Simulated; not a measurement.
## Electronic structure of CH2BGaN (charge +1) in real space

Input

```
crystal:
  periodic: [false, false, false]
  atoms:
    - {symbol: C, position_ang: [-1.341998, 1.596539, 0.082553]}
    - {symbol: B, position_ang: [-0.898351, 0.574726, -1.012139]}
    - {symbol: Ga, position_ang: [-2.326528, 3.854595, 2.507298]}
    - {symbol: N, position_ang: [-1.671293, 2.354331, 0.894769]}
    - {symbol: H, position_ang: [-1.730157, -0.178630, -1.429662]}
    - {symbol: H, position_ang: [0.245450, 0.609062, -1.364684]}
basis:
  gaussian:
    orbitals: def2-TZVPD
total_charge: 1
hamiltonian:
  xc: {name: PBE0}
output: {forces: true, orbitals: {seedname: orbitals}}
```

Run with:

```sh
dft run input.yaml --threads 1 --pin off --max-ram 2610MiB --events-out events.jsonl --progress --plain --runs-dir runs
```

Geometry: PBE0-D3(BJ)/def2-SVP.

Computed with isolated molecule in a Gaussian basis; Kohn-Sham density functional theory, functional PBE0.

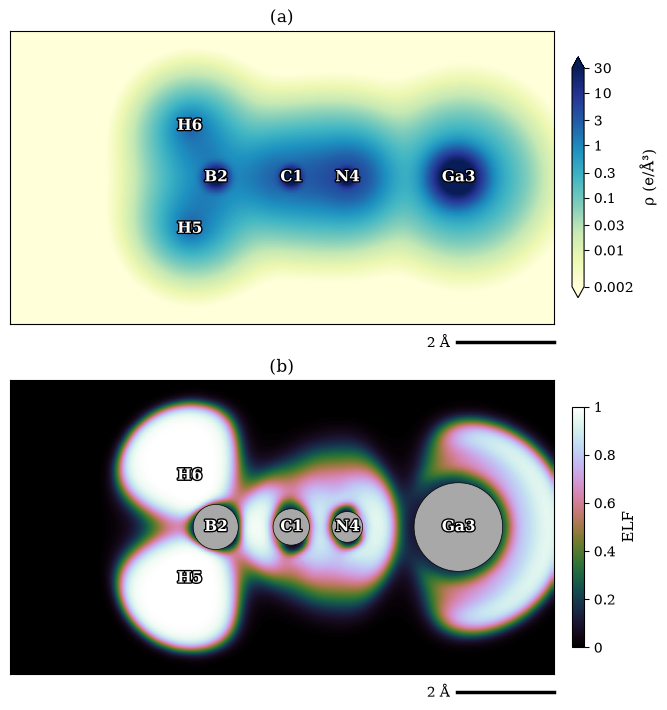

Figure 1. (a) electron density; (b) electron localisation function on the molecular plane. Grey discs cover the atomic cores in the ELF map.

Read the bonding off the picture.

- The plane passes through C, B, Ga, N and H nuclei.
- C–N (1.16 Å): ρ is about 3.6 e/Å³ halfway; the ELF peaks at about 0.85 between the atoms; a short, multiple covalent bond.
- C–B (1.56 Å): ρ at the midpoint is about 1.4 e/Å³; the ELF peaks at about 1 between the atoms, as expected for a covalent bond.
- Ga–N (2.30 Å): ρ at the midpoint is about 0.33 e/Å³; the ELF peaks at about 0.95 in the valence shell of N, 0.6 Å from its nucleus, and is about 0.25 at the midpoint.
- B–H (1.20 Å): ρ at the midpoint is about 1.4 e/Å³; the ELF climbs to about 1 towards the hydrogen, as it does in any bond to H: an ordinary covalent bond to hydrogen.

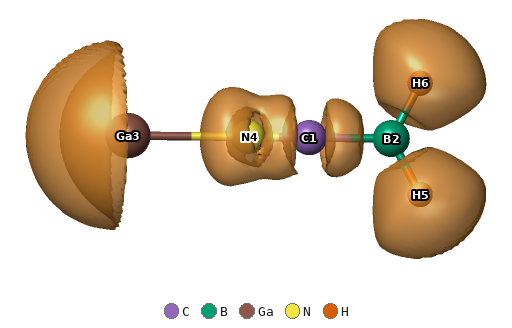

Figure 2. Isosurface of the electron localisation function at 0.75 (orange), seen at a tilt. Core shells and regions of very low density are left out.

Identify the bonds, lone pairs and shells in this picture.

The surface consists of one region between bonded B–C atoms (shared pairs), two regions around hydrogen nuclei, one region on N in which the atom's valence shell and bonds are merged and one region wrapped around Ga (its valence shell).

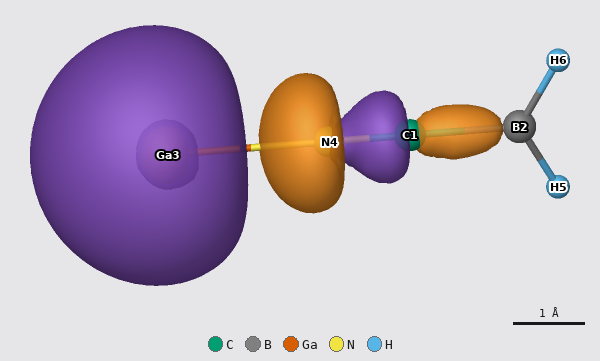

Figure 3. One frontier orbital at ±0.08 Å⁻³ᐟ² (orange and purple are the two phases), seen at a tilt.

Which orbital is it: HOMO or LUMO?

The HOMO, at −13.87 eV. Its weight (Hirshfeld) is mainly on Ga3 (about 85 %) and N4 (about 15 %); it is symmetric in the molecular plane (an in-plane orbital: σ, lone-pair or in-plane π type).

The run behind this (6 atoms in its input) took 4.2 s on one thread of Intel Xeon 6975P-C (Granite Rapids). The host was shared, and the program was a development build.
